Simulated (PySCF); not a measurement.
Consider C₂H₉NSi₃ (SMILES N#CC([SiH3])([SiH3])[SiH3]).

The calculation's input:

```
{"job": {"kind": "nmr", "xc": "PBE0", "basis": "pcSseg-1"}, "charge": 0, "multiplicity": 1}
N      0.079756     0.450195     2.794136
C      0.047122     0.267966     1.660672
C      0.007508     0.042994     0.263066
Si    -0.936976     1.520508    -0.513347
Si     1.825046    -0.040586    -0.341860
Si    -0.913597    -1.616613    -0.009818
H     -0.987687     1.301627    -1.959508
H     -2.290285     1.576243     0.039169
H     -0.226253     2.763187    -0.212655
H      1.800955    -0.273585    -1.786563
H      2.494795     1.224799    -0.042561
H      2.512933    -1.137700     0.338181
H     -0.965456    -1.862331    -1.451663
H     -0.185890    -2.692092     0.663427
H     -2.266385    -1.516622     0.537412
```

Run with:

```sh
OMP_NUM_THREADS=1 python probes_run.py task.json out
```

Geometry: GFN2-xTB.

Theory: PySCF 2.14.0, PBE0/pcSseg-1, SCF density, gas phase, non-relativistic.

Question: What can the converged electron density and electron localisation function tell about the bonding?

Answer: C–N (1.15 Å): ρ is about 3.5 e/Å³ halfway; the ELF peaks at about 0.85 between the atoms (a short, multiple covalent bond).
C–C (1.42 Å): ρ is about 1.9 e/Å³ halfway; the ELF peaks at about 0.95 between the atoms (a covalent bond).
C–Si (1.92 Å): ρ is about 0.84 e/Å³ halfway; the ELF peaks at about 0.95 between the atoms (a shared electron pair).
Si–H (1.46 Å): the density is about 0.8 e/Å³ at the midpoint; the ELF climbs to about 1 towards the hydrogen, as it does in any bond to H.

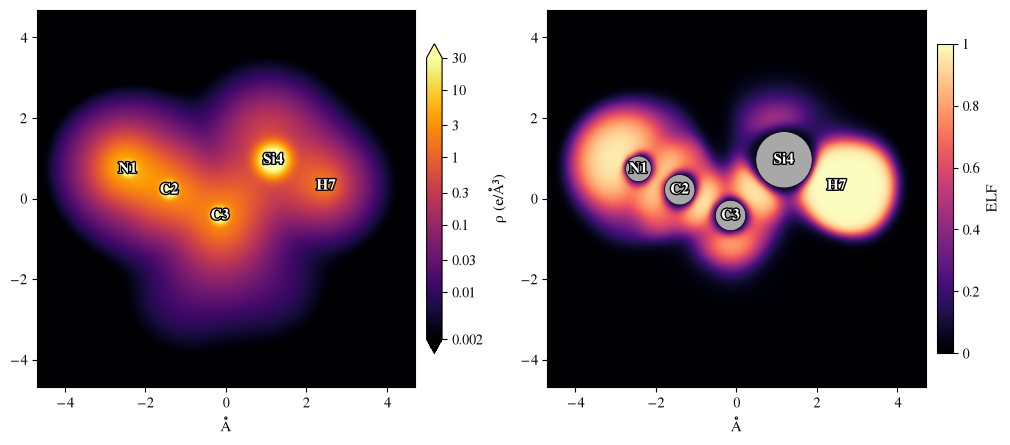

Computed electron density and electron localisation function on the plane of atoms C3, Si4 and H7, in this order. Grey discs cover the atomic cores in the ELF map. 

Cost: the PBE0/pcSseg-1 NMR shielding run behind this (15 atoms in its input) needed 26 s of wall time on one thread of Arm Neoverse V2, with a peak memory of 0.72 GiB. The host was shared with other jobs, which can slow a run.
